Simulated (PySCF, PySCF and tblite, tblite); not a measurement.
# C9H9F: telling isomers apart by computed NMR, part 3 of 4

PySCF and tblite. Atoms count from 0. The steps go on from the part before.

## Step 12: Shieldings, isomer C, conformer 1: PBE0/pcSseg-1

The job: settings as JSON, then the geometry in Å.

```
{"job": {"xc": "PBE0", "basis": "pcSseg-1", "kind": "nmr", "pop": false}, "charge": 0, "multiplicity": 1}
F     -3.591092    -0.069824    -0.705784
C     -2.304235    -0.542652    -0.817024
C     -1.464198    -0.104736     0.368599
C     -1.018590     1.390427     0.376977
C      0.396480     0.886174     0.259842
C      1.713041     1.262595     0.173607
C      2.632320     0.217294     0.071859
C      2.238650    -1.111602     0.061325
C      0.897266    -1.486523     0.153135
C      0.002626    -0.451748     0.253436
H     -1.901792    -0.150999    -1.757306
H     -2.373379    -1.634784    -0.867844
H     -1.941735    -0.429335     1.295517
H     -1.375210     1.971898    -0.471575
H     -1.243615     1.927336     1.296642
H      2.037756     2.292241     0.179778
H      3.684922     0.449844    -0.002792
H      2.994009    -1.879817    -0.020181
H      0.606973    -2.526537     0.144329
```

The program printed:

```text
coarse grid: 16440 points
cycle   1  E = -447.4900748556  dE =  1.778e+00  |g| = 5.314e-01  |ddm| = 4.368e+00
cycle   2  E = -447.4725774830  dE =  1.750e-02  |g| = 6.666e-01  |ddm| = 1.200e+00
cycle   3  E = -447.5487327515  dE = -7.616e-02  |g| = 6.990e-02  |ddm| = 6.236e-01
cycle   4  E = -447.5494658426  dE = -7.331e-04  |g| = 3.310e-02  |ddm| = 9.109e-02
cycle   5  E = -447.5497005984  dE = -2.348e-04  |g| = 9.955e-03  |ddm| = 4.592e-02
cycle   6  E = -447.5497223232  dE = -2.172e-05  |g| = 4.223e-03  |ddm| = 1.393e-02
cycle   7  E = -447.5497270104  dE = -4.687e-06  |g| = 5.436e-04  |ddm| = 4.378e-03
final grid: 160824 points
cycle   8  E = -447.6161036298  dE = -5.085e-05  |g| = 8.733e-03  |ddm| = 5.993e-02
cycle   9  E = -447.6160978086  dE =  5.821e-06  |g| = 1.050e-02  |ddm| = 2.113e-02
cycle  10  E = -447.6161229175  dE = -2.511e-05  |g| = 1.566e-03  |ddm| = 1.160e-02
cycle  11  E = -447.6161233949  dE = -4.774e-07  |g| = 3.135e-04  |ddm| = 1.621e-03
cycle  12  E = -447.6161234140  dE = -1.916e-08  |g| = 1.652e-04  |ddm| = 4.268e-04
cycle  13  E = -447.6161234207  dE = -6.709e-09  |g| = 2.655e-05  |ddm| = 1.705e-04
cycle  14  E = -447.6161234209  dE = -1.564e-10  |g| = 6.454e-06  |ddm| = 3.639e-05
converged SCF energy = -447.6161234209

GIAO shielding tensors (ppm)
atom      isotropic    diamagn.    paramagn.     s11        s22        s33       span
  0 F      416.631     468.013     -51.382    380.756    411.825    457.312     76.556
  1 C       96.692     244.424    -147.733     61.470     81.003    147.603     86.133
  2 C      141.193     248.149    -106.956    128.917    142.297    152.364     23.447
  3 C      149.848     250.289    -100.441    137.812    147.407    164.325     26.513
  4 C       36.147     261.920    -225.773    -75.459     19.944    163.956    239.414
  5 C       58.281     251.090    -192.809    -40.098     38.094    176.845    216.942
  6 C       53.217     253.493    -200.276    -57.406     38.144    178.911    236.317
  7 C       54.673     253.773    -199.100    -55.321     39.730    179.610    234.930
  8 C       59.740     251.334    -191.594    -39.116     39.749    178.585    217.700
  9 C       38.053     261.785    -223.732    -71.094     25.779    159.474    230.568
 10 H       27.228      29.537      -2.310     23.406     28.566     29.712      6.306
 11 H       26.475      29.246      -2.770     21.177     28.384     29.865      8.688
 12 H       27.851      30.366      -2.516     25.475     26.052     32.025      6.550
 13 H       28.587      29.801      -1.214     24.292     28.025     33.443      9.151
 14 H       28.151      29.338      -1.187     24.121     26.741     33.592      9.471
 15 H       24.266      31.432      -7.166     21.035     24.387     27.375      6.340
 16 H       24.127      29.331      -5.204     20.669     24.850     26.861      6.193
 17 H       24.201      29.806      -5.605     20.699     24.888     27.016      6.317
 18 H       24.382      32.478      -8.096     20.946     24.231     27.968      7.021
```

It took 31 s on 1 thread of AMD EPYC 7B13, shared host.

In short: HOMO -7.10 eV, LUMO -0.43 eV; dipole 1.56 D.

## Step 13: Shieldings, isomer C, conformer 2: PBE0/pcSseg-1

The job: settings as JSON, then the geometry in Å.

```
{"job": {"xc": "PBE0", "basis": "pcSseg-1", "kind": "nmr", "pop": false}, "charge": 0, "multiplicity": 1}
F     -2.588000     2.005774    -0.382312
C     -2.405601     0.751912     0.149223
C     -1.371745    -0.023836    -0.649569
C     -1.040373    -1.437174    -0.081312
C      0.365570    -0.934242     0.130675
C      1.615456    -1.272693     0.583198
C      2.575985    -0.262771     0.504239
C      2.282919     0.995449     0.001939
C      1.008790     1.330708    -0.459187
C      0.074326     0.330330    -0.378999
H     -3.382114     0.254551     0.120801
H     -2.082970     0.892184     1.186468
H     -1.646461    -0.014327    -1.706439
H     -1.579822    -1.695130     0.829100
H     -1.136247    -2.249966    -0.799070
H      1.861295    -2.246982     0.978697
H      3.580648    -0.467002     0.845919
H      3.066772     1.738320    -0.033569
H      0.791768     2.314145    -0.847263
```

The program printed:

```text
coarse grid: 16440 points
cycle   1  E = -447.4885488961  dE =  1.778e+00  |g| = 5.327e-01  |ddm| = 4.387e+00
cycle   2  E = -447.4689634225  dE =  1.959e-02  |g| = 6.744e-01  |ddm| = 1.169e+00
cycle   3  E = -447.5480166902  dE = -7.905e-02  |g| = 6.918e-02  |ddm| = 6.154e-01
cycle   4  E = -447.5487564391  dE = -7.397e-04  |g| = 3.065e-02  |ddm| = 7.790e-02
cycle   5  E = -447.5489611434  dE = -2.047e-04  |g| = 6.685e-03  |ddm| = 3.739e-02
cycle   6  E = -447.5489679400  dE = -6.797e-06  |g| = 4.087e-03  |ddm| = 1.061e-02
cycle   7  E = -447.5489723764  dE = -4.436e-06  |g| = 5.372e-04  |ddm| = 4.331e-03
final grid: 160824 points
cycle   8  E = -447.6155017845  dE = -4.979e-05  |g| = 8.695e-03  |ddm| = 6.010e-02
cycle   9  E = -447.6154960984  dE =  5.686e-06  |g| = 1.049e-02  |ddm| = 1.997e-02
cycle  10  E = -447.6155205640  dE = -2.447e-05  |g| = 1.509e-03  |ddm| = 1.073e-02
cycle  11  E = -447.6155210046  dE = -4.405e-07  |g| = 3.060e-04  |ddm| = 1.527e-03
cycle  12  E = -447.6155210225  dE = -1.796e-08  |g| = 1.626e-04  |ddm| = 4.208e-04
cycle  13  E = -447.6155210291  dE = -6.519e-09  |g| = 2.664e-05  |ddm| = 1.741e-04
cycle  14  E = -447.6155210292  dE = -1.559e-10  |g| = 6.954e-06  |ddm| = 3.734e-05
converged SCF energy = -447.6155210292

GIAO shielding tensors (ppm)
atom      isotropic    diamagn.    paramagn.     s11        s22        s33       span
  0 F      413.600     471.965     -58.365    376.741    406.030    458.028     81.287
  1 C       96.770     241.444    -144.674     59.123     81.074    150.113     90.989
  2 C      141.888     248.677    -106.789    130.001    147.232    148.431     18.430
  3 C      155.979     251.463     -95.483    146.192    151.977    169.768     23.576
  4 C       38.268     262.076    -223.808    -72.315     23.513    163.607    235.922
  5 C       59.097     251.089    -191.992    -38.110     38.586    176.816    214.926
  6 C       53.812     253.423    -199.611    -56.536     39.018    178.953    235.489
  7 C       54.235     254.086    -199.851    -55.653     38.982    179.376    235.029
  8 C       58.823     250.778    -191.955    -38.288     37.403    177.356    215.644
  9 C       32.134     259.904    -227.770    -72.614      8.656    160.360    232.973
 10 H       26.660      27.752      -1.092     21.459     28.449     30.072      8.613
 11 H       27.198      28.983      -1.784     23.026     28.822     29.747      6.721
 12 H       27.856      30.358      -2.502     24.973     26.562     32.034      7.061
 13 H       29.114      30.256      -1.142     24.821     28.280     34.240      9.419
 14 H       28.356      29.522      -1.166     24.031     26.887     34.151     10.120
 15 H       24.319      31.408      -7.089     21.068     24.503     27.385      6.318
 16 H       24.143      29.338      -5.195     20.668     24.902     26.858      6.190
 17 H       24.158      29.820      -5.662     20.673     24.798     27.002      6.329
 18 H       24.106      32.264      -8.158     20.571     23.960     27.787      7.216
```

It took 32 s on 1 thread of AMD EPYC 7B13, shared host.

Key values: HOMO -7.03 eV, LUMO -0.35 eV; dipole 1.80 D.

## Step 14: Shieldings, isomer C, conformer 3: PBE0/pcSseg-1

The job: settings as JSON, then the geometry in Å.

```
{"job": {"xc": "PBE0", "basis": "pcSseg-1", "kind": "nmr", "pop": false}, "charge": 0, "multiplicity": 1}
F     -2.070652     0.554740     1.676297
C     -2.429252     0.686983     0.357433
C     -1.419744     0.012663    -0.557431
C     -1.009629    -1.442392    -0.171452
C      0.396579    -0.920472    -0.023526
C      1.687829    -1.265084     0.284735
C      2.612395    -0.220057     0.254343
C      2.246691     1.078138    -0.064618
C      0.930663     1.420046    -0.379326
C      0.032134     0.384704    -0.350684
H     -2.488724     1.761926     0.154606
H     -3.420755     0.230524     0.256737
H     -1.766648     0.120335    -1.587749
H     -1.456962    -1.794478     0.756362
H     -1.155418    -2.186663    -0.952658
H      1.989404    -2.269728     0.540894
H      3.646343    -0.427444     0.490585
H      3.004396     1.848541    -0.068338
H      0.661545     2.436966    -0.623673
```

The program printed:

```text
coarse grid: 16440 points
cycle   1  E = -447.4841005065  dE =  1.785e+00  |g| = 5.414e-01  |ddm| = 4.392e+00
cycle   2  E = -447.4587116537  dE =  2.539e-02  |g| = 7.027e-01  |ddm| = 1.292e+00
cycle   3  E = -447.5462073349  dE = -8.750e-02  |g| = 7.064e-02  |ddm| = 6.999e-01
cycle   4  E = -447.5469733972  dE = -7.661e-04  |g| = 3.138e-02  |ddm| = 7.922e-02
cycle   5  E = -447.5471861632  dE = -2.128e-04  |g| = 7.214e-03  |ddm| = 3.663e-02
cycle   6  E = -447.5471943823  dE = -8.219e-06  |g| = 4.459e-03  |ddm| = 1.118e-02
cycle   7  E = -447.5471998039  dE = -5.422e-06  |g| = 4.540e-04  |ddm| = 4.889e-03
final grid: 160824 points
cycle   8  E = -447.6152983533  dE = -5.033e-05  |g| = 8.491e-03  |ddm| = 6.212e-02
cycle   9  E = -447.6152933212  dE =  5.032e-06  |g| = 1.005e-02  |ddm| = 2.001e-02
cycle  10  E = -447.6153166781  dE = -2.336e-05  |g| = 1.479e-03  |ddm| = 1.072e-02
cycle  11  E = -447.6153171297  dE = -4.516e-07  |g| = 3.504e-04  |ddm| = 1.565e-03
cycle  12  E = -447.6153171577  dE = -2.797e-08  |g| = 1.489e-04  |ddm| = 4.396e-04
cycle  13  E = -447.6153171627  dE = -5.030e-09  |g| = 2.847e-05  |ddm| = 1.556e-04
cycle  14  E = -447.6153171629  dE = -1.687e-10  |g| = 5.920e-06  |ddm| = 3.934e-05
converged SCF energy = -447.6153171629

GIAO shielding tensors (ppm)
atom      isotropic    diamagn.    paramagn.     s11        s22        s33       span
  0 F      433.466     476.854     -43.388    408.865    432.038    459.495     50.630
  1 C      101.527     237.185    -135.658     69.298     86.325    148.957     79.658
  2 C      140.852     251.801    -110.949    133.956    140.933    147.666     13.710
  3 C      154.162     250.864     -96.701    140.546    153.544    168.397     27.851
  4 C       36.711     261.133    -224.421    -76.874     21.601    165.406    242.280
  5 C       59.222     251.034    -191.813    -38.087     38.794    176.959    215.046
  6 C       53.623     253.458    -199.836    -56.562     38.996    178.434    234.996
  7 C       54.691     253.719    -199.028    -55.402     40.018    179.457    234.859
  8 C       60.065     251.244    -191.179    -38.245     39.369    179.070    217.316
  9 C       36.313     259.886    -223.573    -73.206     25.084    157.060    230.265
 10 H       26.557      27.840      -1.283     22.719     25.995     30.957      8.238
 11 H       26.851      27.057      -0.206     22.819     26.253     31.480      8.661
 12 H       28.240      30.951      -2.711     25.556     26.369     32.795      7.239
 13 H       28.208      29.900      -1.692     24.221     27.695     32.708      8.486
 14 H       28.385      29.719      -1.334     24.109     26.732     34.314     10.205
 15 H       24.322      31.381      -7.059     21.069     24.511     27.386      6.317
 16 H       24.156      29.342      -5.186     20.692     24.908     26.869      6.178
 17 H       24.177      29.785      -5.607     20.698     24.881     26.953      6.255
 18 H       24.261      32.417      -8.156     20.963     24.121     27.698      6.734
```

Wall time 32 s (1 thread of AMD EPYC 7B13, shared host).

Key values: HOMO -6.94 eV, LUMO -0.29 eV; dipole 1.75 D.

## Step 15: Boltzmann average, isomer C: properties at PBE0/pcSseg-1

The job: settings as JSON, then the geometry in Å.

```
{"job": {"study": "conf", "smiles": "FC[C@@H]1Cc2ccccc21", "search": {"seed": 7648, "n_embed": 60, "ff_keep": 14, "window": 2.5, "nmax": 4, "temps": [250, 298.15, 350], "t_ref": 298.15, "order": 0.0005}, "level": {"nmr": {"xc": "PBE0", "basis": "pcSseg-1"}}, "kind": "conf"}, "charge": 0, "multiplicity": 1}
F     -3.591092    -0.069824    -0.705784
C     -2.304235    -0.542652    -0.817024
C     -1.464198    -0.104736     0.368599
C     -1.018590     1.390427     0.376977
C      0.396480     0.886174     0.259842
C      1.713041     1.262595     0.173607
C      2.632320     0.217294     0.071859
C      2.238650    -1.111602     0.061325
C      0.897266    -1.486523     0.153135
C      0.002626    -0.451748     0.253436
H     -1.901792    -0.150999    -1.757306
H     -2.373379    -1.634784    -0.867844
H     -1.941735    -0.429335     1.295517
H     -1.375210     1.971898    -0.471575
H     -1.243615     1.927336     1.296642
H      2.037756     2.292241     0.179778
H      3.684922     0.449844    -0.002792
H      2.994009    -1.879817    -0.020181
H      0.606973    -2.526537     0.144329
```

The program printed:

```text
conformer  sym    E(xTB)   E(DFT)   G(298.15 K)  weight  dipole/D
    1     C1      0.000    0.000    0.000   0.5180    1.555
    2     C1      0.313    0.372    0.376   0.2746    1.804
    3     C1      0.777    0.467    0.542   0.2074    1.749

mean shielding (ppm) by class
class atoms           250 K   298.15 K      350 K
  0 F  0            419.072    419.291    419.462
  1 C  1             97.637     97.716     97.777
  2 C  2            141.307    141.313    141.318
  3 C  3            152.256    152.427    152.559
  4 C  4             36.802     36.847     36.881
  5 C  5             58.671       58.7     58.722
  6 C  6             53.448     53.464     53.477
  7 C  7             54.563     54.556     54.551
  8 C  8             59.565     59.555     59.548
  9 C  9             36.193     36.067     35.969
 10 H  10            26.953     26.933     26.917
 11 H  11            26.734     26.752     26.766
 12 H  12            27.927     27.933     27.938
 13 H  13             28.65     28.653     28.655
 14 H  14            28.249     28.256     28.262
 15 H  15             24.29     24.292     24.293
 16 H  16            24.137     24.137     24.138
 17 H  17            24.185     24.184     24.183
 18 H  18            24.287     24.281     24.276
```

The search (ETKDG and KDG, MMFF94s, GFN2-xTB) embedded 60 structures, kept 3 distinct ones after the force field and 3 after xTB; 3 were carried on (window 2.5 kcal/mol at the search's own energies). Energies: PBE0/pcSseg-1 with D3(BJ).

Conformer by conformer (298 K):

```
no.  group  mirror pair  ΔE xTB  ΔE DFT    ΔG  weight (%)  μ (D)  F0–C1–C2–C3 (°)     A, B, C (GHz)
  1     C1           no    0.00    0.00  0.00        51.8   1.55              -75  3.43, 0.84, 0.71
  2     C1           no    0.31    0.37  0.38        27.5   1.80              177  2.76, 0.97, 0.76
  3     C1           no    0.78    0.47  0.54        20.7   1.75               48  2.68, 1.02, 0.89
```

Energies in kcal/mol. ΔG holds xTB vibrations and rotation, symmetry numbers and mirror pairs.

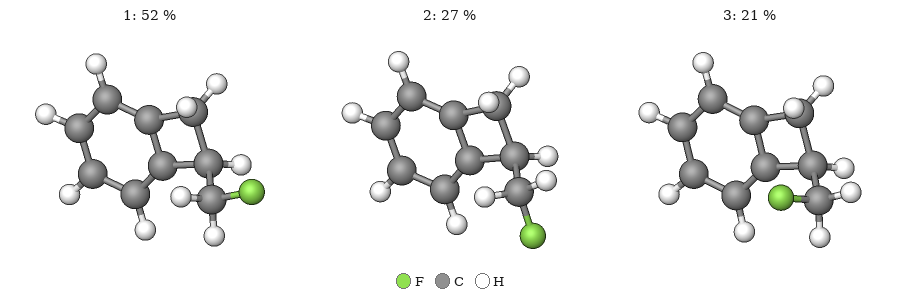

The conformers with their weights.

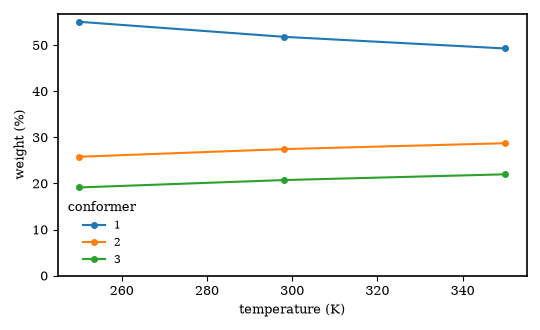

Weights against temperature.

Other ways of weighting, at the same temperature:

```
                                  scheme    1   2   3  mean μ (D)
                         DFT free energy   52  27  21        1.66
            DFT energy, symmetry counted   50  27  23        1.67
                        DFT energy alone   50  27  23        1.67
            xTB energy, symmetry counted   54  32  14        1.66
                         xTB free energy   55  32  13        1.66
                   lowest conformer only  100   0   0        1.55
                           equal weights   33  33  33        1.70
conformers found from three starts alone   65  35   0        1.64
```

Shifts against references run at the same level (¹³C TMS 186.9, ¹H TMS 31.72, ¹⁹F CFCl3 170.9 ppm of shielding), by class of atoms, at 298 K:

```
atoms                                 environment   no. 1   no. 2   no. 3  average
   C9                 substituted aromatic carbon   148.9   154.8   150.6    150.9
   C4                 substituted aromatic carbon   150.8   148.7   150.2    150.1
   C6                                 aromatic CH   133.7   133.1   133.3    133.5
   C7                                 aromatic CH   132.3   132.7   132.2    132.4
   C5                                 aromatic CH   128.6   127.8   127.7    128.2
   C8                                 aromatic CH   127.2   128.1   126.9    127.4
   C1                         sp3 CH2 bonded to F    90.2    90.2    85.4     89.2
   C2                  sp3 CH on an aromatic ring    45.7    45.0    46.1     45.6
   C3                 sp3 CH2 on an aromatic ring    37.1    30.9    32.8     34.5
  H16                  hydrogen on an aromatic CH    7.59    7.57    7.56     7.58
  H17                  hydrogen on an aromatic CH    7.52    7.56    7.54     7.53
  H18                  hydrogen on an aromatic CH    7.34    7.61    7.46     7.44
  H15                  hydrogen on an aromatic CH    7.45    7.40    7.39     7.42
  H11          hydrogen on an sp3 CH2 bonded to F    5.24    4.52    4.87     4.96
  H10          hydrogen on an sp3 CH2 bonded to F    4.49    5.06    5.16     4.78
  H12   hydrogen on an sp3 CH on an aromatic ring    3.87    3.86    3.48     3.78
  H14  hydrogen on an sp3 CH2 on an aromatic ring    3.57    3.36    3.33     3.46
  H13  hydrogen on an sp3 CH2 on an aromatic ring    3.13    2.60    3.51     3.06
   F0                   fluorine on an sp3 carbon  -245.7  -242.7  -262.5   -248.3
```

Effective distances for nuclear Overhauser effects, ⟨r⁻⁶⟩^(−1/6) over all pairs of two classes (Å): H13···H14 1.78; H10···H11 1.79; H16···H17 2.43; H12···H14 2.46; H15···H16 2.48; H17···H18 2.48; H11···H12 2.59; H10···H13 2.69.

## Step 16: Shieldings, isomer A, conformer 1: BP86/pcSseg-1 in dichloromethane

The job: settings as JSON, then the geometry in Å.

```
{"job": {"xc": "BP86", "basis": "pcSseg-1", "solvent": "dichloromethane", "kind": "nmr", "pop": false}, "charge": 0, "multiplicity": 1}
F      3.300385    -1.354403    -0.313865
C      2.976913    -0.057848    -0.022222
C      1.481254     0.120899     0.022224
C      0.973033     1.388455     0.307586
C     -0.399930     1.644230     0.368772
C     -1.218153     0.563662     0.129156
C     -0.711424    -0.705094    -0.156226
C      0.636940    -0.971061    -0.219758
C     -2.090112    -1.314662    -0.288395
C     -2.655534     0.102019     0.029800
H      3.437175     0.177238     0.946191
H      3.432073     0.568770    -0.800108
H      1.669299     2.201941     0.487804
H     -0.769088     2.638199     0.592411
H      1.045260    -1.949354    -0.440003
H     -2.328883    -2.077369     0.454770
H     -2.334130    -1.689133    -1.284007
H     -3.229636     0.555649    -0.780069
H     -3.225246     0.167114     0.958477
```

The program printed:

```text
coarse grid: 16440 points
cycle   1  E = -447.9385120769  dE =  1.347e+00  |g| = 6.485e-01  |ddm| = 4.575e+00
cycle   2  E = -447.8427488494  dE =  9.576e-02  |g| = 9.663e-01  |ddm| = 1.640e+00
cycle   3  E = -448.0307659884  dE = -1.880e-01  |g| = 1.626e-01  |ddm| = 1.081e+00
cycle   4  E = -448.0360951898  dE = -5.329e-03  |g| = 5.594e-02  |ddm| = 1.948e-01
cycle   5  E = -448.0368509224  dE = -7.557e-04  |g| = 2.023e-02  |ddm| = 7.213e-02
cycle   6  E = -448.0369490025  dE = -9.808e-05  |g| = 4.813e-03  |ddm| = 2.243e-02
cycle   7  E = -448.0369541504  dE = -5.148e-06  |g| = 1.292e-03  |ddm| = 5.650e-03
final grid: 160824 points
cycle   8  E = -448.1287195308  dE = -7.562e-05  |g| = 5.732e-03  |ddm| = 9.827e-02
cycle   9  E = -448.1287099451  dE =  9.586e-06  |g| = 8.323e-03  |ddm| = 1.623e-02
cycle  10  E = -448.1287279931  dE = -1.805e-05  |g| = 1.341e-03  |ddm| = 9.269e-03
cycle  11  E = -448.1287283849  dE = -3.918e-07  |g| = 3.606e-04  |ddm| = 1.489e-03
cycle  12  E = -448.1287283950  dE = -1.005e-08  |g| = 1.793e-04  |ddm| = 4.664e-04
cycle  13  E = -448.1287284031  dE = -8.122e-09  |g| = 2.798e-05  |ddm| = 1.872e-04
cycle  14  E = -448.1287284033  dE = -1.653e-10  |g| = 1.127e-05  |ddm| = 3.298e-05
converged SCF energy = -448.1287284033

GIAO shielding tensors (ppm)
atom      isotropic    diamagn.    paramagn.     s11        s22        s33       span
  0 F      428.023     474.083     -46.060    398.214    416.624    469.231     71.017
  1 C       91.710     239.271    -147.561     56.938     70.425    147.768     90.829
  2 C       38.635     263.219    -224.584    -53.852     14.383    155.374    209.226
  3 C       57.512     252.408    -194.896    -42.130     41.955    172.712    214.842
  4 C       56.830     252.682    -195.852    -36.065     35.905    170.650    206.716
  5 C       32.988     262.852    -229.864    -68.543     16.364    151.142    219.685
  6 C       30.573     259.582    -229.009    -74.156     13.188    152.687    226.843
  7 C       63.036     250.096    -187.060    -27.104     37.684    178.529    205.633
  8 C      149.448     254.257    -104.809    142.507    144.873    160.965     18.457
  9 C      149.549     256.415    -106.866    142.339    145.413    160.895     18.556
 10 H       25.466      26.732      -1.266     20.194     26.771     29.433      9.240
 11 H       25.466      26.732      -1.266     20.193     26.771     29.434      9.241
 12 H       24.362      32.225      -7.862     20.709     24.158     28.220      7.512
 13 H       24.244      31.683      -7.439     21.179     24.764     26.790      5.611
 14 H       24.141      33.343      -9.203     20.238     22.877     29.307      9.069
 15 H       28.216      29.309      -1.093     24.336     26.882     33.428      9.092
 16 H       28.216      29.305      -1.090     24.334     26.882     33.430      9.096
 17 H       28.232      29.186      -0.954     24.426     26.715     33.556      9.130
 18 H       28.233      29.185      -0.952     24.424     26.716     33.558      9.134
```

It took 27 s on 1 thread of AMD EPYC 7B13, shared host.

This run: HOMO -5.88 eV, LUMO -1.26 eV; dipole 1.83 D.

(Continued in part 4 of 4.)
